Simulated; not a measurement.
C₂H₄S₂: several calculations on one system

### Relaxation

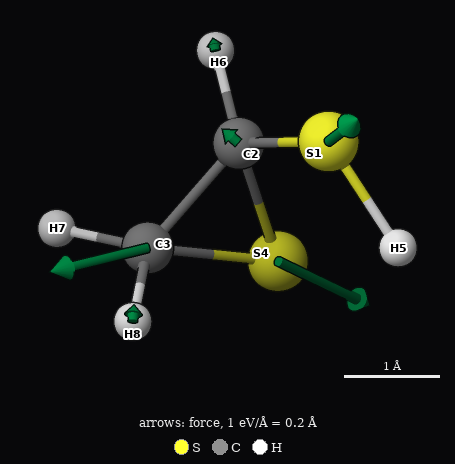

Starting geometry of C$_{2}$H$_{4}$S$_{2}$ with the computed forces as green arrows. A ball-and-stick model, seen at a tilt.

The run was meant to prepare an end point of a later path (torsion) calculation, from a guessed geometry; whether the relaxed structure still is that end point isn't judged here.

Method: RKS revPBE/def2-SVP.

The input:
```yaml
crystal:
  periodic: [false, false, false]
  atoms:
    - { symbol: S, position_ang: [-0.0495, 1.7375, -0.5859] }
    - { symbol: C, position_ang: [-0.4448, 0.3601, 0.3324] }
    - { symbol: C, position_ang: [0.4759, -0.7946, 0.3397] }
    - { symbol: S, position_ang: [-0.8368, -1.0025, -0.6038] }
    - { symbol: H, position_ang: [-0.0965, 1.1925, -1.824] }
    - { symbol: H, position_ang: [-1.0267, 0.5542, 1.2273] }
    - { symbol: H, position_ang: [0.5915, -1.3906, 1.2595] }
    - { symbol: H, position_ang: [1.4791, -0.7135, -0.2009] }
basis:
  gaussian: { orbitals: def2-SVP }
hamiltonian:
  xc: revpbe
relax:
  f_tol: 0.015
  max_steps: 40
```

Run as
```bash
dft run input.yaml --threads 1 --pin off --max-ram 2048MiB --backend cpu --events-out ev --progress --plain --runs-dir out
```

### What follows when this structure is relaxed?

It isn't relaxed: the largest force vector, on S4, is 7.91 eV/Å. The final displacements follow the starting forces only in part (cosine between the two patterns 0.34). H5 moves most after the best rigid fit: 0.37 Å. By element the largest moves are H 0.37 Å, S 0.33 Å, C 0.07 Å. Near-neighbour distances that change, for instance: S1–S4 2.851 → 3.205 Å, C3–S4 1.630 → 1.840 Å, C2–S4 1.699 → 1.841 Å, S1–C2 1.702 → 1.814 Å. Among the angles between lasting bonds that change: S1–C2–S4 113.9° → 122.6°, S1–C2–H6 115.1° → 108.1°, C2–S4–C3 52.6° → 47.8°. Among other motions, torsion angles change about S1–C2 by about 25°. The energy falls by 1.061 eV in 7 accepted moves (10 points after the start). Largest force component: 5.8 eV/Å at the start, 0.0033 eV/Å at the end. The line search rejected the trial steps at points 3, 5, 8 of the run, counted from 0. Cost: 11 s on 1 thread of AMD EPYC 9R45 96-Core Processor (Zen 5) (shared host), peak memory 0.14 GiB.

### Relaxation

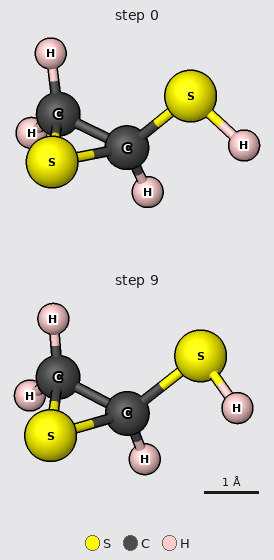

The structure of C$_{2}$H$_{4}$S$_{2}$ before (top) and after (bottom) a relaxation, at one scale.

A ball-and-stick model, seen at a tilt.

The run was meant to prepare an end point of a later path (torsion) calculation, from a guessed geometry; whether the relaxed structure still is that end point isn't judged here.

Computed with an electronic-structure code, RKS revPBE/def2-SVP.

The input:
```yaml
crystal:
  periodic: [false, false, false]
  atoms:
    - { symbol: S, position_ang: [-0.0495, 1.7375, -0.5859] }
    - { symbol: C, position_ang: [-0.4448, 0.3601, 0.3324] }
    - { symbol: C, position_ang: [-0.62316, 0.48953, 1.79271] }
    - { symbol: S, position_ang: [0.80412, -0.16606, 1.35718] }
    - { symbol: H, position_ang: [-0.0965, 1.1925, -1.824] }
    - { symbol: H, position_ang: [-1.03232, -0.38836, -0.1889] }
    - { symbol: H, position_ang: [-1.37871, -0.12882, 2.30399] }
    - { symbol: H, position_ang: [-0.57811, 1.5256, 2.27206] }
basis:
  gaussian: { orbitals: def2-SVP }
hamiltonian:
  xc: revpbe
relax:
  f_tol: 0.015
  max_steps: 40
```

Run as
```bash
dft run input.yaml --threads 1 --pin off --max-ram 2048MiB --backend cpu --events-out ev --progress --plain --runs-dir out
```

What changed between the two?

Answer. Over 7 accepted moves (9 points after the start) the energy falls by 1.068 eV. Largest force component: 6.9 eV/Å at the start, 0.0034 eV/Å at the end. The line search rejected the trial steps at points 3, 5 of the run, counted from 0. The largest move after the best rigid fit is that of S1, 0.35 Å. Largest moves by element: S 0.35 Å, H 0.33 Å, C 0.06 Å. Among the contacts that change: S1–S4 2.851 → 3.200 Å, C3–S4 1.630 → 1.830 Å, C2–S4 1.699 → 1.845 Å, S1–C2 1.702 → 1.812 Å. Among the angles between lasting bonds that change: S1–C2–S4 113.9° → 122.1°, S4–C2–H6 118.3° → 113.2°, C2–S4–C3 52.6° → 48.0°. Among other motions, torsion angles change about S1–C2 by about 30°. The run took 11 s on 1 thread of AMD EPYC 9R45 96-Core Processor (Zen 5) (shared host), peak memory 0.14 GiB.

### Path

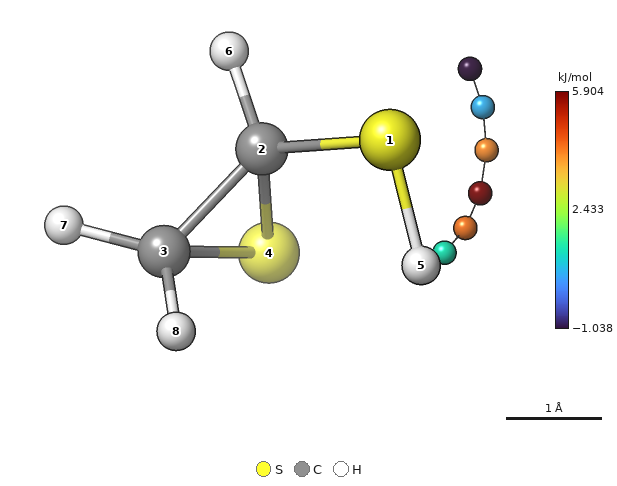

A search for the minimum-energy path of C2H4S2 by the nudged elastic band. Images are numbered from 0 (start) to 6 (end). The start is drawn whole; smaller spheres mark the moving atoms (H) in the later images, joined by lines and coloured by the energy of the image relative to the start. A ball-and-stick model, seen at a tilt.

Method: RKS revPBE/def2-SVP. Settings: 5 movable images; climbing image; force threshold 0.03 eV/Å; iteration limit 60; starting path by image-dependent pair potential.

### Describe the path and its energy.

The motion is a rotation about the S1–C2 bond by about 115°. No bond forms or breaks between the ends. Bond angles that change up to the highest image, for instance: S1–C2–C3 123.7° → 119.9°, S1–C2–H6 108.1° → 111.7°. The highest point, image 3, lies 5.9 kJ/mol above the start and 6.9 kJ/mol above the end; the end is at −1.0 kJ/mol relative to the start. The band is converged. At the top, the vibrational analysis gives one imaginary mode (230i cm⁻¹), as a transition state must have.
